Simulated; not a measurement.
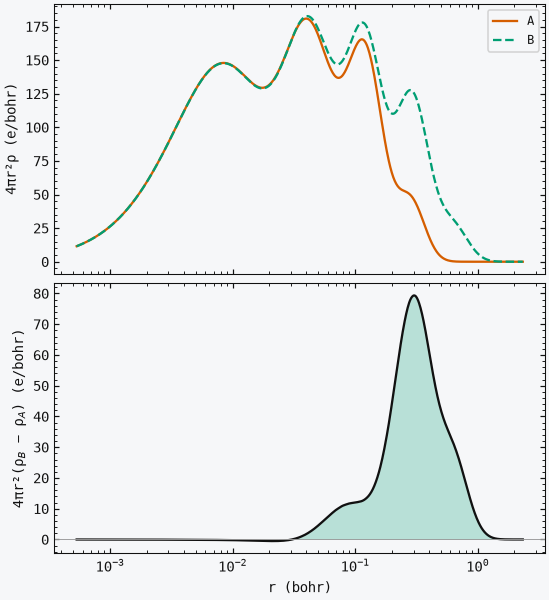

Two charge states of plutonium were computed: Pu²³⁺ in [Xe] 4f14 5d3 (open shells shared over both j by 2j + 1); Pu⁵⁷⁺ in [Kr] 4d1 (open shells shared over both j by 2j + 1). Level of theory: Dirac Kohn-Sham, PBE, spin-unpolarised, spherical densities, point nucleus. Computed with the in-house radial solver.

The plot shows both radial densities and the radial density of run B less that of run A; on the logarithmic r axis, areas aren't charges.

Assign A and B and describe the change of the density.

A is Pu⁵⁷⁺ in [Kr] 4d1 (open shells shared over both j by 2j + 1); B is Pu²³⁺ in [Xe] 4f14 5d3 (open shells shared over both j by 2j + 1). B holds 34 electrons more than A where the difference is positive (most at r = 0.30 bohr) and hardly less anywhere, a net change of +34. The energy of B less that of A is −64.39 keV.

Cost: of two timed runs behind this, the shorter took 0.14 s of wall time and the longer 0.22 s, on one thread (processor not recorded).
